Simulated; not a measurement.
Geometry relaxation, with input and output: Si₂H₅F₃

- system: Si₂H₅F₃
- method: RKS PBE0-D4/def2-SVP

The input holds or restrains some coordinates. It belongs to a series of runs on one base structure; here: pulled along the bonds that form and break, towards end B. Figures and captions count atoms from 1; the log counts them from 0 in places.

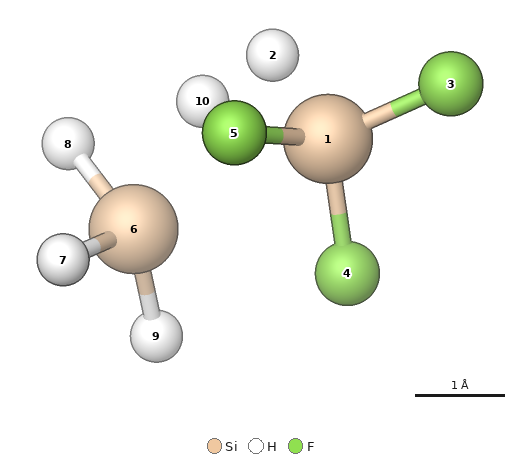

*The starting structure (ball-and-stick view, seen at a tilt; atoms are numbered from 1 in the order of the input).*

Bond lengths as drawn: F–Si 1.59 Å and H–Si 1.46 Å.

**Input**
```yaml
crystal:
  periodic: [false, false, false]
  atoms:
    - { symbol: Si, position_ang: [0.0, 0.0, 0.0] }
    - { symbol: H, position_ang: [0.0, 0.0, 1.81] }
    - { symbol: F, position_ang: [1.4994, 0.0, -0.5295] }
    - { symbol: F, position_ang: [-0.7489, 1.2974, -0.5295] }
    - { symbol: F, position_ang: [-0.7489, -1.2974, -0.5295] }
    - { symbol: Si, position_ang: [-2.3914, 0.0, 0.7946] }
    - { symbol: H, position_ang: [-3.1794, -0.9102, -0.0313] }
    - { symbol: H, position_ang: [-2.4426, -0.4389, 2.1861] }
    - { symbol: H, position_ang: [-2.9397, 1.3491, 0.69] }
    - { symbol: H, position_ang: [-0.9452, 0.0, 1.8966] }
basis:
  gaussian: { orbitals: def2-SVP }
hamiltonian:
  xc: pbe0
  dispersion: d4
relax:
  f_tol: 0.15
  max_steps: 25
  restrain:
    - { distance: [0, 5], at: 2.22, k: 30.0 }
    - { distance: [9, 1], at: 0.66, k: 30.0 }
    - { distance: [0, 1], at: 2.66, k: 30.0 }
    - { distance: [9, 5], at: 2.66, k: 30.0 }
```

Hardware: 2 threads of Arm Neoverse V1, 24 GiB of memory available, shared host.

Command:
```bash
dft run input.yaml --threads 2 --pin off --max-ram 3072MiB --backend cpu --events-out ev --progress --plain --runs-dir out
```

**Output**
```
The last accepted step is kept in [file] (removed where the run ends without a failure and the disk answers)
Engine: dft, aarch64-unknown-linux-gnu
Functional definition: PBE0
  parameter a = 0.25
  parameter kappa = 0.804
  parameter beta = 0.06672455060314922
  exchange = (1 - a)*pbe_x(kappa = kappa, mu = beta*pi^2/3) + a*exact_x
  correlation = pbe_c(beta = beta)
1030 factors; integrals over basis functions are off by at most 4.8e-4 eV
mean field evaluation 1: about -23955.7215 eV, gradient 4.5e1 eV
mean field evaluation 2: about -23950.8674 eV, gradient 7.1e1 eV
mean field evaluation 4: about -23959.5226 eV, gradient 3.5e0 eV
mean field evaluation 8: about -23959.5436 eV, gradient 1.1e-1 eV
mean field evaluation 16: about -23959.5436 eV, gradient 8.0e-5 eV
mean field -23959.54364140 eV, -880.4969884596 hartree, gradient 8.0e-5 eV, S^2 0.000000; 0 other end points of the search recorded, 0 dependent functions left out
the calculation of the forces begins
reference -23959.54366655 eV, -880.4969893836 hartree; 30, 30 occupied and 73, 73 virtual orbitals, 1030 factors
relax step   1: F+E_penalty+E_count = -23959.72549217 eV  Δ(F+E_penalty+E_count) = +0.000e0 eV  max|allowed force component| = 4.205e0 eV/Å  E_restraint = 24.07038651 eV  max|allowed force component, restraints' pulls added| = 2.670e1 eV/Å  Δτ_max = 0.0000 Å  (27 SCF iters, accepted)
  distance Si 0 - Si 5 = 2.5200 Å
  distance H 9 - H 1 = 0.9492 Å
  distance Si 0 - H 1 = 1.8100 Å
  distance H 9 - Si 5 = 1.8182 Å
these checks for a lower state are left out or cut short: starts, cluster_reference, orbital_swaps, neighbouring_geometries, increment
1030 factors; integrals over basis functions are off by at most 6.1e-4 eV
mean field -23960.41246605 eV, -880.5289171765 hartree, gradient 2.1e-5 eV, S^2 0.000000; 0 other end points of the search recorded, 0 dependent functions left out
[... from here on the field's lines of each further geometry are left out, up to the last ...]
relax step   2: F+E_penalty+E_count = -23960.60091258 eV  Δ(F+E_penalty+E_count) = -8.754e-1 eV  max|allowed force component| = 3.362e0 eV/Å  E_restraint = 10.95599994 eV  max|allowed force component, restraints' pulls added| = 1.915e1 eV/Å  Δτ_max = 0.1947 Å  (38 SCF iters, accepted)
relax step   3: F+E_penalty+E_count = -23961.30689337 eV  Δ(F+E_penalty+E_count) = -7.060e-1 eV  max|allowed force component| = 5.810e0 eV/Å  E_restraint = 3.39708016 eV  max|allowed force component, restraints' pulls added| = 1.028e1 eV/Å  Δτ_max = 0.1949 Å  (29 SCF iters, accepted)
relax step   4: F+E_penalty+E_count = -23962.80760766 eV  Δ(F+E_penalty+E_count) = -1.501e0 eV  max|allowed force component| = 5.222e0 eV/Å  E_restraint = 0.62003448 eV  max|allowed force component, restraints' pulls added| = 5.644e0 eV/Å  Δτ_max = 0.1947 Å  (29 SCF iters, accepted)
relax step   5: F+E_penalty+E_count = -23963.90997592 eV  Δ(F+E_penalty+E_count) = -1.102e0 eV  max|allowed force component| = 3.210e0 eV/Å  E_restraint = 0.05193775 eV  max|allowed force component, restraints' pulls added| = 2.040e0 eV/Å  Δτ_max = 0.1945 Å  (32 SCF iters, accepted)
relax step   6: F+E_penalty+E_count = -23964.30077735 eV  Δ(F+E_penalty+E_count) = -3.908e-1 eV  max|allowed force component| = 1.840e0 eV/Å  E_restraint = 0.11518467 eV  max|allowed force component, restraints' pulls added| = 1.877e0 eV/Å  Δτ_max = 0.1949 Å  (27 SCF iters, accepted)
relax step   7: F+E_penalty+E_count = -23964.76142147 eV  Δ(F+E_penalty+E_count) = -4.606e-1 eV  max|allowed force component| = 1.687e0 eV/Å  E_restraint = 0.09948032 eV  max|allowed force component, restraints' pulls added| = 1.190e0 eV/Å  Δτ_max = 0.1949 Å  (27 SCF iters, accepted)
relax step   8: F+E_penalty+E_count = -23964.98784945 eV  Δ(F+E_penalty+E_count) = -2.264e-1 eV  max|allowed force component| = 1.910e0 eV/Å  E_restraint = 0.12462496 eV  max|allowed force component, restraints' pulls added| = 1.634e0 eV/Å  Δτ_max = 0.1903 Å  (27 SCF iters, accepted)
relax step   9: F+E_penalty+E_count = -23965.13422631 eV  Δ(F+E_penalty+E_count) = -1.464e-1 eV  max|allowed force component| = 1.485e0 eV/Å  E_restraint = 0.09601817 eV  max|allowed force component, restraints' pulls added| = 8.617e-1 eV/Å  Δτ_max = 0.1998 Å  (26 SCF iters, accepted)
relax step  10: F+E_penalty+E_count = -23965.22255060 eV  Δ(F+E_penalty+E_count) = -8.832e-2 eV  max|allowed force component| = 1.187e0 eV/Å  E_restraint = 0.09224112 eV  max|allowed force component, restraints' pulls added| = 6.001e-1 eV/Å  Δτ_max = 0.1950 Å  (26 SCF iters, accepted)
relax step  11: F+E_penalty+E_count = -23965.28335092 eV  Δ(F+E_penalty+E_count) = -6.080e-2 eV  max|allowed force component| = 1.188e0 eV/Å  E_restraint = 0.07992560 eV  max|allowed force component, restraints' pulls added| = 3.566e-1 eV/Å  Δτ_max = 0.1999 Å  (24 SCF iters, accepted)
the calculation of the forces begins
reference -23965.13200750 eV, -880.7023571257 hartree; 30, 30 occupied and 73, 73 virtual orbitals, 1030 factors
relax step  12: F+E_penalty+E_count = -23965.31261941 eV  Δ(F+E_penalty+E_count) = -2.927e-2 eV  max|allowed force component| = 1.347e0 eV/Å  E_restraint = 0.07248335 eV  max|allowed force component, restraints' pulls added| = 1.125e-1 eV/Å  Δτ_max = 0.2000 Å  (25 SCF iters, accepted)
```

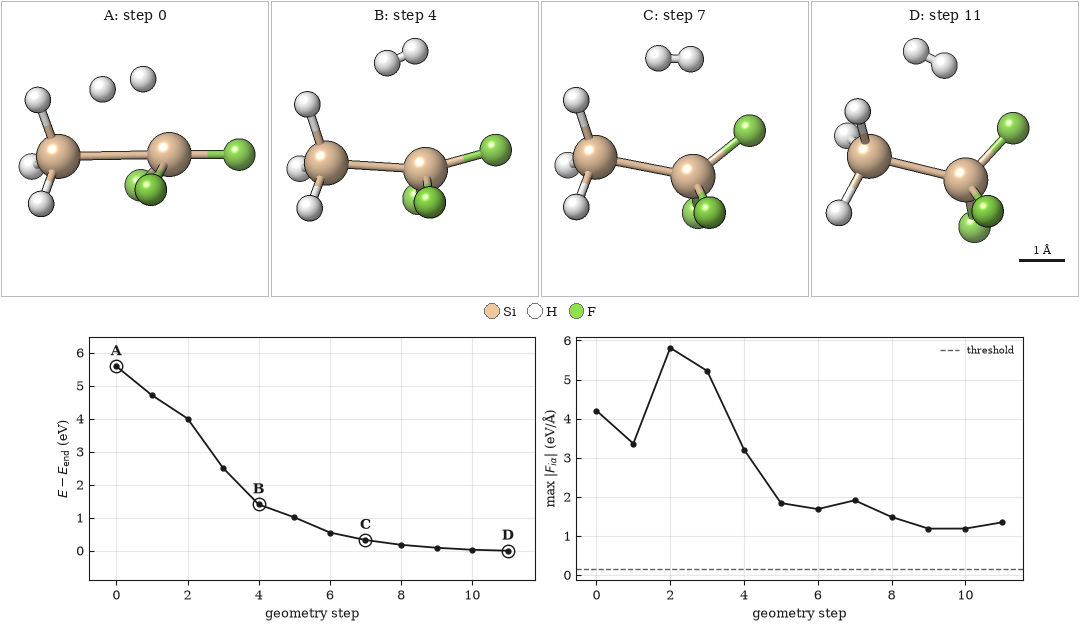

*Frames of the restrained relaxation (ball-and-stick view, seen at a tilt) above the curves, on which the letters mark them (the first geometry is step 0 here and step 1 in the log).*

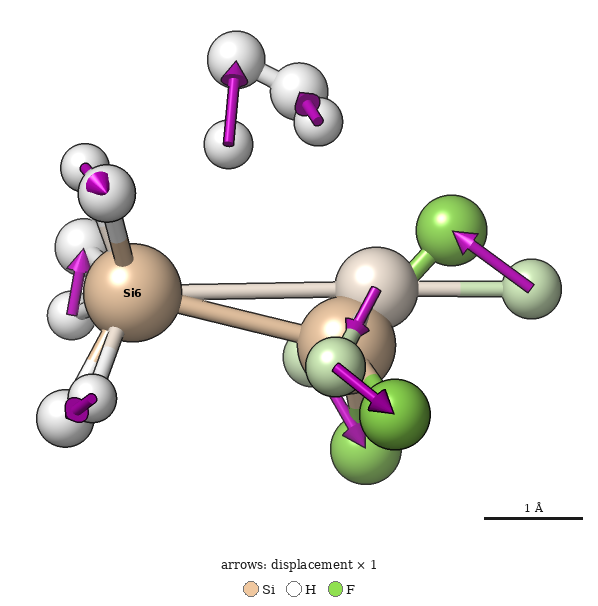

*Start (faint) and end (solid) with the displacements as pink arrows, at true length (ball-and-stick view, seen at a tilt). The two geometries are laid on each other by the best rigid fit.*

The energy falls by 5.587 eV in 11 geometry steps. Largest force component: 4.2 eV/Å at the start, 1.3 eV/Å at the end. The atom that moves furthest after the best rigid fit is F4 (1.11 Å). By element the largest moves are F 1.11 Å, H 0.99 Å, Si 0.67 Å. Among the contacts that change: Si1–Si6 2.520 → 2.252 Å, H2–H10 0.949 → 0.720 Å, Si6–H7 1.460 → 1.500 Å, Si6–H8 1.460 → 1.491 Å. New bonds form: H2–H10 (0.95 → 0.72 Å). Among the angles that change: F3–Si1–Si6 178.9° → 118.9°, F5–Si1–Si6 70.0° → 110.5°, F4–Si1–Si6 70.0° → 108.7°. (Atoms are counted from 1 in the order of the input.)

```
  distance Si 0 - Si 5 = 2.2521 Å
  distance H 9 - H 1 = 0.7197 Å
  distance Si 0 - H 1 = 2.6735 Å
  distance H 9 - Si 5 = 2.6673 Å
1030 factors; integrals over basis functions are off by at most 4.2e-4 eV
mean field -23965.13198297 eV, -880.7023562243 hartree, gradient 1.0e-5 eV, S^2 0.000000; 1 other end points of the search recorded, 0 dependent functions left out
the calculation of the forces begins
reference -23965.13200750 eV, -880.7023571257 hartree; 30, 30 occupied and 73, 73 virtual orbitals, 1030 factors
Total energy: -23965.31264394 eV, -880.7089953926 hartree
Atom 0 at    -0.496174    -0.127452    -0.440307 Å, force     0.788813    -0.090628    -0.903125 eV/Å
Atom 1 at    -0.038160     0.377721     2.144779 Å, force     1.188401    -0.021205    -0.893909 eV/Å
Atom 2 at     0.927958     0.052928     0.293515 Å, force    -0.023036     0.006698     0.012298 eV/Å
Atom 3 at    -0.566019     1.045130    -1.541792 Å, force     0.002998    -0.018044     0.001887 eV/Å
Atom 4 at    -0.387621    -1.524091    -1.234153 Å, force    -0.026598     0.018939     0.020316 eV/Å
Atom 5 at    -2.375809    -0.067777     0.798703 Å, force    -0.997144     0.010904     0.427575 eV/Å
Atom 6 at    -3.483310    -0.365370    -0.167564 Å, force     0.059240     0.023915     0.051104 eV/Å
Atom 7 at    -2.371812    -1.101254     1.873952 Å, force     0.015301     0.020146    -0.043580 eV/Å
Atom 8 at    -2.573090     1.301247     1.363544 Å, force     0.022766    -0.076651    -0.019804 eV/Å
Atom 9 at    -0.532662     0.408918     2.666824 Å, force    -1.030742     0.125926     1.347237 eV/Å
Dipole moment:    -0.320583     0.020102     0.333780 e Å
```

**Trajectory as extended XYZ (Å, eV, eV/Å), 12 frames, from step=1 to step=12**
```
10
Properties=species:S:1:pos:R:3:forces:R:3 step=1 energy=-23959.72549
Si    0.0000    0.0000    0.0000   -1.2630   0.1810   4.2054
H     0.0000    0.0000    1.8100    3.8219  -0.0248  -1.4562
F     1.4994    0.0000   -0.5295    0.0900  -0.0081  -0.2351
F    -0.7489    1.2974   -0.5295    1.4134   1.7711  -1.3137
F    -0.7489   -1.2974   -0.5295    1.4087  -1.8742  -1.0262
Si   -2.3914    0.0000    0.7946   -1.4718   0.5728   1.2230
H    -3.1794   -0.9102   -0.0313   -0.2228  -0.5589  -0.2228
H    -2.4426   -0.4389    2.1861   -1.2338  -0.4606   1.5881
H    -2.9397    1.3491    0.6900   -0.5189   0.5852   0.2987
H    -0.9452    0.0000    1.8966   -2.0237  -0.1833  -3.0612
10
Properties=species:S:1:pos:R:3:forces:R:3 step=2 energy=-23960.60091
Si   -0.0654    0.0014   -0.0880   -2.9762  -0.0370   1.5942
H     0.0199   -0.0003    2.0037    0.1727   0.0839   1.8943
F     1.4818    0.0000   -0.5291   -0.3970   0.0020   0.5297
F    -0.7517    1.3319   -0.5640    1.0507   3.3146  -2.8783
F    -0.7514   -1.3322   -0.5596    1.1375  -3.3616  -2.7200
Si   -2.4483    0.0048    0.6961    1.0391   0.2960   1.6311
H    -3.1945   -0.9283   -0.0473   -1.3665  -1.0068  -0.9802
H    -2.4586   -0.4367    2.1775    0.2069   0.0831  -0.3445
H    -2.9508    1.3619    0.6902   -0.6949   0.7961  -0.0198
H    -0.7777   -0.0024    1.9781    1.8277  -0.1702   1.2934
10
Properties=species:S:1:pos:R:3:forces:R:3 step=3 energy=-23961.30689
Si   -0.1623    0.0008   -0.1882   -0.3968  -0.0310   2.5343
H     0.0154    0.0011    2.1668    5.8099   0.1255   1.3444
F     1.4568    0.0001   -0.5099   -1.7320   0.0001   0.5239
F    -0.7503    1.3807   -0.6141    0.8435   3.5208  -2.9924
F    -0.7487   -1.3823   -0.6093    0.8767  -3.5413  -2.8137
Si   -2.4507    0.0071    0.6162    1.3081   0.4169   3.8236
H    -3.2171   -0.9418   -0.0631   -1.3611  -1.1517  -1.2402
H    -2.4440   -0.4316    2.1586   -0.1102   0.1971  -1.2388
H    -2.9587    1.3711    0.6875   -0.5434   0.5797  -0.2245
H    -0.6371   -0.0053    2.1130   -4.6947  -0.1160   0.2834
10
Properties=species:S:1:pos:R:3:forces:R:3 step=4 energy=-23962.80761
Si   -0.2673    0.0016   -0.2060    0.1194  -0.0081   0.9222
H     0.1244    0.0052    2.3280    5.2224   0.1441   0.9324
F     1.3714   -0.0003   -0.4724   -1.8716   0.0054   0.7916
F    -0.7247    1.4356   -0.7249    0.8883   1.6377  -1.9847
F    -0.7234   -1.4381   -0.7109    0.9167  -1.6723  -1.8077
Si   -2.4465    0.0145    0.6203   -0.0919  -0.2501   2.5324
H    -3.2578   -0.9772   -0.1071   -0.2403   0.0289  -0.3898
H    -2.4636   -0.4235    2.0959   -0.1149   0.0140  -0.5597
H    -2.9769    1.3901    0.6772   -0.2770   0.2302  -0.2464
H    -0.5323   -0.0078    2.2574   -4.5511  -0.1298  -0.1905
10
Properties=species:S:1:pos:R:3:forces:R:3 step=5 energy=-23963.90998
Si   -0.4030    0.0015   -0.2125    1.2281   0.0315  -1.3563
H     0.2476    0.0128    2.3946    3.2098   0.1619   0.3370
F     1.2444    0.0018   -0.3251   -1.3548   0.0187   0.9787
F    -0.6674    1.4700   -0.8891    0.3613  -0.4647  -0.5960
F    -0.6596   -1.4826   -0.8549    0.3925   0.3392  -0.5558
Si   -2.4845   -0.0040    0.6652   -0.1295   0.8373   2.0192
H    -3.2428   -0.9327   -0.1166   -0.6765  -0.6346  -0.7729
H    -2.4893   -0.4419    2.0922   -0.1231  -0.1397   0.0386
H    -2.9992    1.3925    0.6525   -0.1252  -0.0082  -0.1067
H    -0.4429   -0.0174    2.3513   -2.7826  -0.1414   0.0142
10
Properties=species:S:1:pos:R:3:forces:R:3 step=6 energy=-23964.30078
Si   -0.4473    0.0077   -0.2464    1.3052  -0.0890  -1.4204
H     0.3290    0.0195    2.3256    1.4625   0.0935  -0.0213
F     1.1914    0.0054   -0.1375   -1.1130   0.0572   0.7583
F    -0.6223    1.4508   -1.0171    0.0862  -0.9367  -0.2334
F    -0.6159   -1.4669   -0.9538    0.1286   0.9072  -0.1853
Si   -2.4828    0.0524    0.7553   -1.4518  -1.8403  -0.4315
H    -3.3275   -0.9984   -0.2044    0.9778   1.4144   1.1809
H    -2.5126   -0.4577    2.1578   -0.0643   0.0077  -0.0374
H    -3.0169    1.4101    0.6664   -0.2436   0.4676   0.0273
H    -0.3917   -0.0228    2.4115   -1.0876  -0.0815   0.3628
10
Properties=species:S:1:pos:R:3:forces:R:3 step=7 energy=-23964.76142
Si   -0.4847   -0.0013   -0.2899    1.6866  -0.0206  -0.9096
H     0.3296    0.0224    2.2534    1.5246   0.1065  -0.1305
F     1.1263    0.0160    0.0458   -1.1897   0.0351   0.3296
F    -0.5960    1.4093   -1.1161   -0.0064  -0.9525  -0.1544
F    -0.5682   -1.4535   -1.0416    0.0117   0.8734  -0.1845
Si   -2.4937    0.0089    0.7641   -0.5678   0.1153   0.6403
H    -3.2710   -0.8907   -0.1149   -0.2308  -0.1220  -0.1309
H    -2.5304   -0.4828    2.1732    0.0286  -0.0341  -0.0802
H    -3.0302    1.3929    0.6881   -0.0397   0.0793   0.0628
H    -0.3785   -0.0212    2.3953   -1.2172  -0.0804   0.5574
10
Properties=species:S:1:pos:R:3:forces:R:3 step=8 energy=-23964.98785
Si   -0.5058   -0.0082   -0.3389    1.9103   0.0059  -0.6102
H     0.3035    0.0251    2.1873    0.7792   0.0688  -0.0170
F     1.0483    0.0323    0.2187   -1.2168   0.0082  -0.2665
F    -0.5659    1.3475   -1.2432   -0.0138  -0.8268  -0.0049
F    -0.5130   -1.4205   -1.1517   -0.0242   0.7753  -0.0338
Si   -2.4691    0.0144    0.7916   -0.8973  -0.0496   0.3073
H    -3.2992   -0.8697   -0.0798   -0.1001   0.0234   0.0042
H    -2.4939   -0.5047    2.1879    0.0748  -0.0231  -0.0659
H    -3.0152    1.3995    0.7380    0.0348   0.0450   0.0709
H    -0.3865   -0.0157    2.4476   -0.5469  -0.0270   0.6158
10
Properties=species:S:1:pos:R:3:forces:R:3 step=9 energy=-23965.13423
Si   -0.5028   -0.0402   -0.3489    1.4846   0.0046  -1.0696
H     0.2321    0.1339    2.2031    1.1057   0.1178  -0.2420
F     1.0120    0.0224    0.2565   -0.7133   0.0103  -0.0702
F    -0.5508    1.2351   -1.3494   -0.0553  -0.3776   0.1137
F    -0.4815   -1.4113   -1.2087   -0.0543   0.2801   0.0430
Si   -2.4553   -0.0086    0.7888   -0.8985  -0.0475   0.3933
H    -3.3801   -0.7531   -0.1200   -0.0205   0.0518  -0.0003
H    -2.4233   -0.6787    2.1194   -0.0202  -0.0037  -0.0671
H    -2.9204    1.4058    0.9031    0.0751  -0.0253   0.0874
H    -0.4265    0.0946    2.5134   -0.9033  -0.0105   0.8118
10
Properties=species:S:1:pos:R:3:forces:R:3 step=10 energy=-23965.22255
Si   -0.4972   -0.0752   -0.3903    0.8352  -0.0702  -1.0645
H     0.1504    0.2285    2.1952    1.1760   0.1164  -0.5061
F     0.9675    0.0148    0.2732   -0.0261   0.0151   0.1098
F    -0.5577    1.1666   -1.4175   -0.0511  -0.0541   0.0470
F    -0.4530   -1.4198   -1.2754   -0.0253  -0.0184   0.0201
Si   -2.4141   -0.0432    0.7959   -1.1870   0.0450   0.4104
H    -3.4045   -0.6627   -0.1568    0.1024   0.1563   0.1318
H    -2.4434   -0.7977    2.0846    0.0898  -0.0370  -0.1553
H    -2.7935    1.3887    1.0502    0.1057  -0.1760  -0.0136
H    -0.4511    0.1999    2.5984   -1.0194   0.0229   1.0204
10
Properties=species:S:1:pos:R:3:forces:R:3 step=11 energy=-23965.28335
Si   -0.4985   -0.1054   -0.4191    0.7016  -0.0817  -0.9456
H     0.0615    0.3131    2.1645    1.1761   0.0594  -0.6882
F     0.9329    0.0179    0.3066    0.0666   0.0043   0.0146
F    -0.5528    1.1136   -1.4710    0.0009  -0.0403   0.0069
F    -0.4232   -1.4707   -1.2687    0.0002   0.0045   0.0084
Si   -2.3962   -0.0586    0.7934   -1.0668   0.0043   0.4310
H    -3.4588   -0.5190   -0.1642    0.0816   0.0846   0.0839
H    -2.3874   -0.9603    1.9826    0.0262  -0.0030  -0.1029
H    -2.6827    1.3532    1.2045    0.0743  -0.1220   0.0040
H    -0.4915    0.3162    2.6289   -1.0607   0.0899   1.1880
10
Properties=species:S:1:pos:R:3:forces:R:3 step=12 energy=-23965.31262
Si   -0.4962   -0.1275   -0.4403    0.7888  -0.0906  -0.9031
H    -0.0382    0.3777    2.1448    1.1884  -0.0212  -0.8939
F     0.9280    0.0529    0.2935   -0.0230   0.0067   0.0123
F    -0.5660    1.0451   -1.5418    0.0030  -0.0180   0.0019
F    -0.3876   -1.5241   -1.2342   -0.0266   0.0189   0.0203
Si   -2.3758   -0.0678    0.7987   -0.9971   0.0109   0.4276
H    -3.4833   -0.3654   -0.1676    0.0592   0.0239   0.0511
H    -2.3718   -1.1013    1.8740    0.0153   0.0201  -0.0436
H    -2.5731    1.3012    1.3635    0.0228  -0.0767  -0.0198
H    -0.5327    0.4089    2.6668   -1.0307   0.1259   1.3472
```

**Key numbers**

| quantity | value |
| --- | --- |
| outcome | converged under the restraints of the input |
| total energy | −23965.3126 eV |
| mean-field energy | −23965.1320 eV |
| largest force (length of the vector) at the end, held atoms and coordinates included | 1.701 eV/Å |
| wall time | 34 s (CPU time 66 s) |
| peak memory | 0.23 GiB |
